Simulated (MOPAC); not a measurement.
## Energy and gradient calculation, with input and output: BH4O (charge −1)

System: BH4O, charge −1.
Method: PM6, closed shell (MOPAC 23.2.5).

The geometry comes from this level: GFN2-xTB.

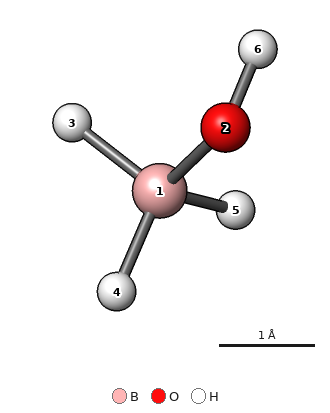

The structure as given in the input (ball-and-stick view, seen at a tilt; atoms are numbered from 1 in the order of the input).

**Input (mol.mop)**
```
PM6 GRADIENTS DISP CHARGE=-1 1SCF BONDS AUX(PRECISION=9) THREADS=1


B     -0.074670 +1    -0.173680 +1    -0.316420 +1
O     -0.013550 +1     1.016190 +1     0.603980 +1
H      1.062740 +1    -0.650510 +1    -0.499740 +1
H     -0.542300 +1     0.195170 +1    -1.379270 +1
H     -0.789000 +1    -1.072510 +1     0.169030 +1
H      0.356770 +1     0.685330 +1     1.422430 +1
```

Machine: 1 thread of Arm Neoverse V1, 24 GiB of memory available, shared host.

Command:
```bash
mopac mol.mop
```

**Log**
```
MOPAC v23.2.5
PM6 CALCULATION RESULTS

 *  PM6        - The PM6 Hamiltonian to be used
 *
 *
 *
 *                 CHARGE ON SYSTEM = -1
 *
 *
 *
 *  1SCF       - DO 1 SCF AND THEN STOP
 *  THREADS=1  - MULTI-THREADING NOT USED
 *  AUX        - OUTPUT AUXILIARY INFORMATION
 *  GRADIENTS  - ALL GRADIENTS TO BE PRINTED
 *  DISP       - PRINT DISPERSION AND HYDROGEN BOND ENERGIES
 *  BONDS      - FINAL BOND-ORDER MATRIX TO BE PRINTED
PM6 GRADIENTS DISP CHARGE=-1 1SCF BONDS AUX(PRECISION=9) THREADS=1

   ATOM   CHEMICAL          X               Y               Z
  NUMBER   SYMBOL      (ANGSTROMS)     (ANGSTROMS)     (ANGSTROMS)

     1       B         -0.07467000  *  -0.17368000  *  -0.31642000  *
     2       O         -0.01355000  *   1.01619000  *   0.60398000  *
     3       H          1.06274000  *  -0.65051000  *  -0.49974000  *
     4       H         -0.54230000  *   0.19517000  *  -1.37927000  *
     5       H         -0.78900000  *  -1.07251000  *   0.16903000  *
     6       H          0.35677000  *   0.68533000  *   1.42243000  *

          CARTESIAN COORDINATES

    NO.       ATOM           X           Y           Z

     1         B         -0.0747     -0.1737     -0.3164
     2         O         -0.0136      1.0162      0.6040
     3         H          1.0627     -0.6505     -0.4997
     4         H         -0.5423      0.1952     -1.3793
     5         H         -0.7890     -1.0725      0.1690
     6         H          0.3568      0.6853      1.4224

           Empirical Formula: H4 O B  =     6 atoms

      MOLECULAR POINT GROUP   :   Cs

      RHF CALCULATION, NO. OF DOUBLY OCCUPIED LEVELS = 7

 -------------------------------------------------------------------------------
 PM6 GRADIENTS DISP CHARGE=-1 1SCF BONDS AUX(PRECISION=9) THREADS=1

     1SCF WAS SPECIFIED, SO BFGS WAS NOT USED
     SCF FIELD WAS ACHIEVED

                              PM6 CALCULATION

          FINAL HEAT OF FORMATION =        -85.49861 KCAL/MOL =    -357.72616 KJ/MOL

          TOTAL ENERGY            =      -9290.26367 KCAL/MOL = ELECTRONIC ENERGY + CORE-CORE REPULSION
          ENERGY OF ATOMS         =       9204.76507 KCAL/MOL
                              SUM =        -85.49861 KCAL/MOL
          DISPERSION ENERGY       =          0.00000 KCAL/MOL
                              SUM =        -85.49861 KCAL/MOL = FINAL HEAT OF FORMATION

          TOTAL ENERGY            =       -402.86396 EV
          ELECTRONIC ENERGY       =       -827.71436 EV
          CORE-CORE REPULSION     =        424.85040 EV
          COSMO AREA              =         69.99 SQUARE ANGSTROMS
          COSMO VOLUME            =         51.10 CUBIC ANGSTROMS

          GRADIENT NORM           =         64.75342          =       26.43547 PER ATOM
          IONIZATION POTENTIAL    =          3.296102 EV
          HOMO LUMO ENERGIES (EV) =         -3.296  9.094
          NO. OF FILLED LEVELS    =          7
          MOLECULAR WEIGHT        =         30.8410         POINT GROUP:  Cs

          MOLECULAR DIMENSIONS (Angstroms)

            Atom       Atom       Distance
            H     6    H     4     2.98297
            O     2    H     3     2.04500
            O     2    H     5     1.75262

          SCF CALCULATIONS        =          1

          WALL-CLOCK TIME         =      0.008 SECONDS
          COMPUTATION TIME        =      0.007 SECONDS

          LARGEST ATOMIC GRADIENTS

          Atom     Label                     Cartesian Gradients           Cartesian Coordinates       |Gradient|
                                           X          Y          Z        X          Y          Z

             1       B                  -3.576     37.399     14.168   -0.07467   -0.17368   -0.31642     40.152
             3       H                  26.366    -16.187     -6.170    1.06274   -0.65051   -0.49974     31.547
             5       H                 -15.645    -25.670      9.001   -0.78900   -1.07251    0.16903     31.380
             4       H                  -7.063      1.008    -18.968   -0.54230    0.19517   -1.37927     20.265
             2       O                  -3.557      8.893     -4.250   -0.01355    1.01619    0.60398     10.478
             6       H                   3.475     -5.442      6.219    0.35677    0.68533    1.42243      8.965

       FINAL  POINT  AND  DERIVATIVES

   PARAMETER     ATOM    TYPE            VALUE        GRADIENT
      1          1  B    CARTESIAN X    -0.074670     -3.576329  KCAL/ANGSTROM
      2          1  B    CARTESIAN Y    -0.173680     37.398626  KCAL/ANGSTROM
      3          1  B    CARTESIAN Z    -0.316420     14.168457  KCAL/ANGSTROM
      4          2  O    CARTESIAN X    -0.013550     -3.556723  KCAL/ANGSTROM
      5          2  O    CARTESIAN Y     1.016190      8.892576  KCAL/ANGSTROM
      6          2  O    CARTESIAN Z     0.603980     -4.250192  KCAL/ANGSTROM
      7          3  H    CARTESIAN X     1.062740     26.365586  KCAL/ANGSTROM
      8          3  H    CARTESIAN Y    -0.650510    -16.186885  KCAL/ANGSTROM
      9          3  H    CARTESIAN Z    -0.499740     -6.169923  KCAL/ANGSTROM
     10          4  H    CARTESIAN X    -0.542300     -7.062898  KCAL/ANGSTROM
     11          4  H    CARTESIAN Y     0.195170      1.008336  KCAL/ANGSTROM
     12          4  H    CARTESIAN Z    -1.379270    -18.968108  KCAL/ANGSTROM
     13          5  H    CARTESIAN X    -0.789000    -15.644569  KCAL/ANGSTROM
     14          5  H    CARTESIAN Y    -1.072510    -25.670318  KCAL/ANGSTROM
     15          5  H    CARTESIAN Z     0.169030      9.000982  KCAL/ANGSTROM
     16          6  H    CARTESIAN X     0.356770      3.474934  KCAL/ANGSTROM
     17          6  H    CARTESIAN Y     0.685330     -5.442335  KCAL/ANGSTROM
     18          6  H    CARTESIAN Z     1.422430      6.218783  KCAL/ANGSTROM

   ATOM   CHEMICAL          X               Y               Z
  NUMBER   SYMBOL      (ANGSTROMS)     (ANGSTROMS)     (ANGSTROMS)

     1       B         -0.07467000  *  -0.17368000  *  -0.31642000  *
     2       O         -0.01355000  *   1.01619000  *   0.60398000  *
     3       H          1.06274000  *  -0.65051000  *  -0.49974000  *
     4       H         -0.54230000  *   0.19517000  *  -1.37927000  *
     5       H         -0.78900000  *  -1.07251000  *   0.16903000  *
     6       H          0.35677000  *   0.68533000  *   1.42243000  *

                             CARTESIAN COORDINATES

   1    B       -0.074670000    -0.173680000    -0.316420000
   2    O       -0.013550000     1.016190000     0.603980000
   3    H        1.062740000    -0.650510000    -0.499740000
   4    H       -0.542300000     0.195170000    -1.379270000
   5    H       -0.789000000    -1.072510000     0.169030000
   6    H        0.356770000     0.685330000     1.422430000

           Empirical Formula: H4 O B  =     6 atoms

      MOLECULAR POINT GROUP   :   Cs

                  EIGENVALUES
 -22.44183 -12.65677  -9.95133  -6.80899  -6.65679  -4.22000  -3.29610   9.09440
  10.44003  11.50370  11.65151  12.11889

              NET ATOMIC CHARGES AND DIPOLE CONTRIBUTIONS

  ATOM NO.   TYPE          CHARGE      No. of ELECS.   s-Pop       p-Pop
    1          B          -0.791133        3.7911     1.09312     2.69801
    2          O          -0.638677        6.6387     1.78443     4.85425
    3          H           0.039394        0.9606     0.96061
    4          H           0.072444        0.9276     0.92756
    5          H           0.039481        0.9605     0.96052
    6          H           0.278490        0.7215     0.72151
 DIPOLE           X         Y         Z       TOTAL
 POINT-CHG.     0.520     0.308     1.637     1.745
 HYBRID         0.147     0.250     0.564     0.634
 SUM            0.666     0.558     2.201     2.367

          ATOMIC ORBITAL ELECTRON POPULATIONS

     Atom    s        px        py        pz
    1  B   1.09312   1.00660   0.79400   0.89741
    2  O   1.78443   1.89207   1.56815   1.39404
    3  H   0.96061
    4  H   0.92756
    5  H   0.96052
    6  H   0.72151

          BONDING CONTRIBUTION OF EACH M.O.

  1.2285  1.7705  1.3866  1.2349  0.9237  1.8478  1.1673 -1.8252 -1.9559 -1.8619
 -1.9810 -1.9352

            (VALENCIES)   BOND ORDERS

     1  B     (3.825)     3  H 0.981     4  H 0.981     5  H 0.981     2  O 0.881

     2  O     (1.820)     6  H 0.912     1  B 0.881     3  H 0.013     5  H 0.013

     3  H     (0.998)     1  B 0.981     2  O 0.013

     4  H     (0.995)     1  B 0.981

     5  H     (0.998)     1  B 0.981     2  O 0.013

     6  H     (0.922)     2  O 0.912

 *                    *
 * JOB ENDED NORMALLY *
 *                    *

 TOTAL JOB TIME:             0.01 SECONDS

 == MOPAC DONE ==
```

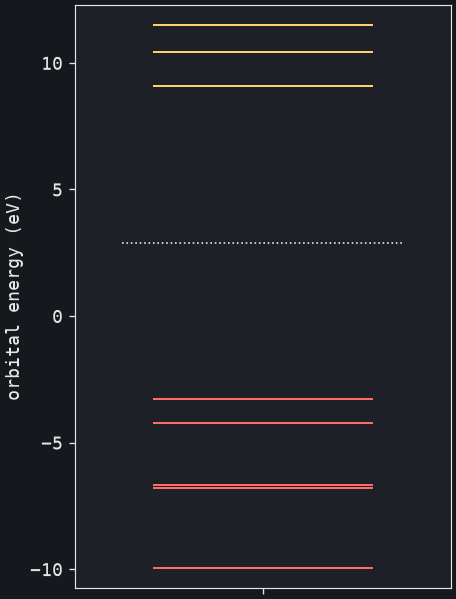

Orbital energies near the frontier; the dotted line parts filled from empty levels, and levels within 0.02 eV of each other stand side by side. Highest filled −3.30 eV, lowest empty 9.09 eV, 12.39 eV apart.

**Key numbers**

```csv
quantity,value
outcome,converged
total energy,−14.804977 hartree
dispersion energy,0.000000 hartree
heat of formation,−85.50 kcal/mol
basis functions,12
largest force,1.741 eV/Å
HOMO,−3.30 eV
LUMO,9.09 eV
peak memory,0.12 GiB
```

**Notes**

MOPAC's energies along a path are heats of formation.
